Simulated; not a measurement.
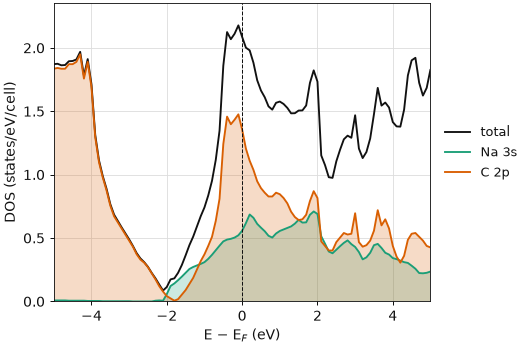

Density of states. Energies are counted from the Fermi level. The partial curves are projected on Löwdin-orthogonalised atomic shells.

System: NaC₃, space group P6/mmm (No. 191), 8 atoms in the cell.

```
Na C
1.0
     4.37727    0.00000    0.00000
    -2.18864    3.79083    0.00000
     0.00000    0.00000    4.93855
Na C
2 6
Direct
  0.33333 0.66667 0.50000
  0.66667 0.33333 0.50000
  0.00000 0.66673 0.00000
  0.66673 0.00000 0.00000
  0.33327 0.33327 0.00000
  0.66673 0.66673 0.00000
  0.33327 0.00000 0.00000
  0.00000 0.33327 0.00000
```

Computed with an electronic-structure code: DFT PBE, scalar-relativistic, plane waves, PAW, no spin polarisation, 12×12×8 k mesh, 420 eV cutoff, Gaussian smearing of 0.1 eV.

Metal or insulator, and how many states lie at the Fermi level?

It is a metal. The density of states at the Fermi level is about 2.1 per eV and cell (mean within 0.25 eV), or 0.26 per atom.

What carries the states at the Fermi level?

By projected weight, the states within 0.3 eV of the Fermi level are C 2p (70 %) and Na 3s (30 %).

The structure is an invented one, so it need not be a known or stable phase.

Time and hardware: the PBE single point behind this (8 atoms in its input) took 83 s of wall time on one thread of Arm Neoverse V2, with a peak memory of 0.56 GiB. The command was `dft run input.yaml --threads 1 --pin off --max-ram 2048MiB --backend cpu --events-out ev --progress --plain --runs-dir out`. The host was shared, and the program was a development build.
